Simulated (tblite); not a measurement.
## Run report: C6H6N2O2, frequency calculation

C6H6N2O2 (Nitroaniline), SMILES Nc1ccc([N+](=O)[O-])cc1, computed with GFN2-xTB harmonic vibrations, gas phase (tblite 0.8.0).

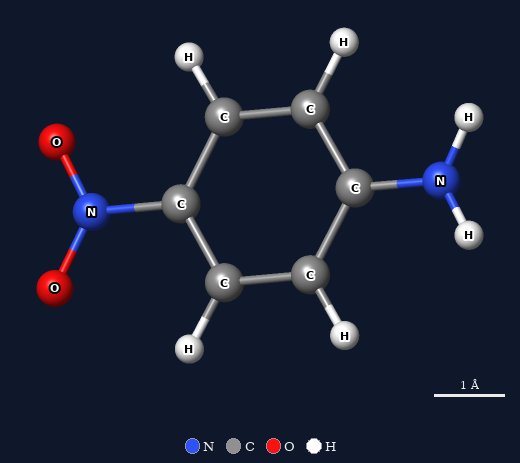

*The structure (ball-and-stick view, seen at a tilt).*

Bond lengths as drawn: C–C 1.37 to 1.40 Å, C–H 1.08 Å, C–N 1.36 to 1.42 Å, H–N 1.00 Å and N–O 1.22 Å.

### Results in brief

- outcome: converged
- total energy: −810.4551 eV
- zero-point energy: 72.4190 kcal/mol
- hardware: 1 CPU thread, shared host
- peak memory: 0.18 GiB

### Input file
```
{"job": {"kind": "ir", "xc": "GFN2-xTB", "basis": "xTB"}, "charge": 0, "multiplicity": 1}
N     -2.775207     0.002967     0.035998
C     -1.418197     0.004574     0.001244
C     -0.708977    -1.187342    -0.214750
C      0.663729    -1.193722    -0.207911
C      1.360921    -0.006627     0.014808
N      2.785397    -0.012500     0.021974
O      3.359551     1.035731     0.254803
O      3.353143    -1.065522    -0.204839
C      0.671082     1.186206     0.229621
C     -0.701546     1.191208     0.221143
H     -3.273037     0.874302     0.063774
H     -3.278599    -0.818007    -0.248035
H     -1.256230    -2.102285    -0.385385
H      1.220159    -2.103527    -0.373231
H      1.232995     2.092509     0.395023
H     -1.242783     2.110981     0.384353
```

The first line tells a small driver script what to run in tblite; the rest is the geometry in Å.

Command:
```bash
OMP_NUM_THREADS=1 python <driver script> task.json out
```

### The program's output
```
mode    cm-1     km/mol
  1      58.8      0.03
  2     101.4      1.28
  3     206.7      1.14
  4     232.9    285.70
  5     282.0     61.01
  6     351.3      1.83
  7     371.0      1.14
  8     371.2      2.44
  9     459.3      3.04
 10     464.6      2.33
 11     545.6      0.19
 12     607.6      0.65
 13     626.0     14.98
 14     651.1      5.23
 15     734.4     67.95
 16     795.9     23.74
 17     822.4     17.09
 18     854.3      0.09
 19     880.2     28.32
 20     915.1      0.65
 21     921.5      0.04
 22     986.7      5.40
 23    1004.6      1.14
 24    1129.7      5.28
 25    1143.5    109.96
 26    1195.4     11.09
 27    1264.6      0.30
 28    1323.7    807.36
 29    1335.7    336.76
 30    1363.8      1.05
 31    1443.1      3.41
 32    1456.5     16.51
 33    1517.1    144.69
 34    1565.4      0.14
 35    1603.9    350.60
 36    1634.0    369.22
 37    3086.9     27.52
 38    3088.9     15.09
 39    3106.0      6.18
 40    3107.1      2.65
 41    3493.0     51.06
 42    3554.7      6.79
```

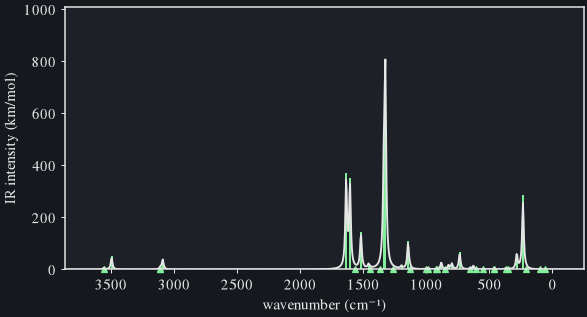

*Harmonic infrared spectrum, unscaled: sticks (degenerate modes added up, dark ones marked on the axis) with a Lorentzian envelope of 16 cm⁻¹ full width, scaled to the tallest stick.*

42 modes from 59 to 3555 cm⁻¹, none imaginary. The strongest line is at 1324 cm⁻¹ (807 km/mol).
